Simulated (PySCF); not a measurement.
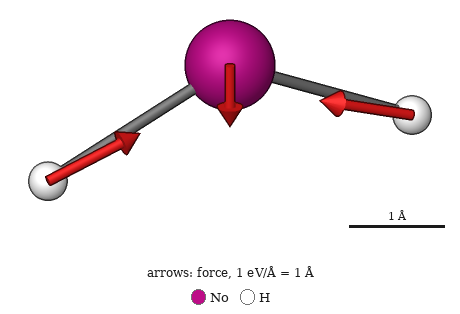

Starting geometry of NoH2 with the computed forces as red arrows. The picture is a ball-and-stick view, seen at a tilt.

Method: PySCF 2.14.0, RKS PBE0, No Stuttgart RSC 1997 with ECP60, H def2-SVP; non-relativistic Hamiltonian with scalar-relativistic core potentials; density fitting.

Input
```
mol = gto.M(atom='''
No     0.00000     0.00000    -0.00731
H      2.11580    -0.00000     0.93959
H     -2.11580     0.00000     0.93959''',
    basis={'No': 'Stuttgart RSC 1997', 'H': 'def2-SVP'},
    ecp={'No': 'Stuttgart RSC 1997'},
    charge=0, spin=0)
mf = dft.RKS(mol, xc='PBE0')
mf.grids.atom_grid = (50, 194)  # f atoms: at least (60, 302), unpruned
mf = mf.density_fit()  # No AutoAux, H def2-universal-JKFIT
mf.conv_tol = 1e-08; mf.max_cycle = 55
mf.kernel(dm0)
# quasi-Newton relaxation in Cartesian coordinates to a largest gradient under 0.00045 Eh/bohr, steps kept in the point group
```

Launched with:
```bash
OMP_NUM_THREADS=2 python run.py
```

Is this structure relaxed? If not, where do the atoms go?

It isn't relaxed: the largest force vector, on H atoms, is 1.14 eV/Å. The final displacements follow the starting forces only in part (cosine between the two patterns 0.71). The largest moves after the best rigid fit, 0.45 Å, are those of H2 and H3. Largest moves by element: H 0.45 Å, No 0.14 Å. Near-neighbour distances that change, for instance: No1–H2 2.318 → 2.025 Å. Bond angles that change, for instance: H2–No1–H3 131.8° → 110.7°. After 5 geometry steps the energy has fallen by 43.0 kJ/mol. The largest force component goes from 1.1 to 0.0011 eV/Å. Cost: 20 s on 2 threads of Intel(R) Xeon(R) Platinum 8488C (Sapphire Rapids), with other jobs on the host, peak memory 0.65 GiB.
